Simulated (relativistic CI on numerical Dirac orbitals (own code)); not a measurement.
## Relativistic CI calculation for Ru²⁺

Ru²⁺. Computed at this level: Dirac-Coulomb-Breit CI, KLI orbitals optimised for each configuration, model QED (radiative potential, 1s self-energy scaled to tabulated hydrogen-like ionisation energies), valence Slater integrals scaled by 0.9, multiplet model of core-to-valence dipole absorption in a parametric crystal field (relativistic CI on numerical Dirac orbitals, in-house).

Input file:
```
atom Ru  Z=44  charge=2  electrons=42
nucleus A=102  rms_radius_fm=4.4809
hamiltonian dirac-coulomb  breit=on  qed=on  c_scale=1
orbitals kli  potential=per-configuration
slater_scale 0.9
correlation none
mixing on
configurations
  [Kr] 4d6
  [Ne] 3s2 3p5 3d10 4s2 4p6 4d7
end
absorption M2,3 T=80 lorentz=2 gauss=0.4
crystal_field Td 10Dq=-20550
```

Hardware: 1 CPU thread, shared host.

The program writes its results to a structured record and prints no log; tables and figures of this report are taken from that record.

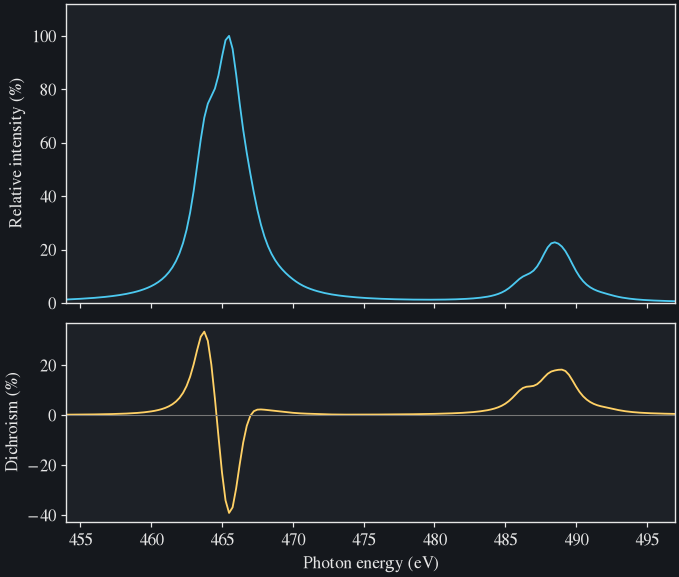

M₂,₃ X-ray absorption of Ru²⁺, [Kr] 4d⁶, in a field of Td symmetry with 10Dq = −20,550 cm⁻¹. Multiplet model: relativistic Dirac–Coulomb–Breit theory, one configuration a step, Slater integrals scaled by 0.9, 80 K, Voigt broadening (Lorentzian 2 eV, Gaussian 0.4 eV full widths), computed with a radial Dirac CI code. Dichroism is for the ground state at zero temperature, magnetised by an exchange field of 10 meV on Sz. The main maxima lie at 465.4 eV (100) and 488.5 eV (23), heights in % of the largest; the centroid is at 469.4 eV. The lower edge holds 0.82 of the intensity (branching ratio, edges parted at 480 eV), and the core spin-orbit splitting of the orbitals is 22.6 eV. The ground state has S = 1.14. The circular dichroism (Δm = −1 less Δm = +1) is largest at 465.5 eV, −39 % of the isotropic maximum; its integrals over the lower and upper edge are 0.009 and 0.056 of the sum over the three polarisations. The magnetised ground state has ⟨Lz⟩ = 0.58 and ⟨Sz⟩ = −0.79.

Results in brief:

- outcome: converged

Remarks:

Limits: free-ion energies, so absolute edge positions are off by a few eV from solids.
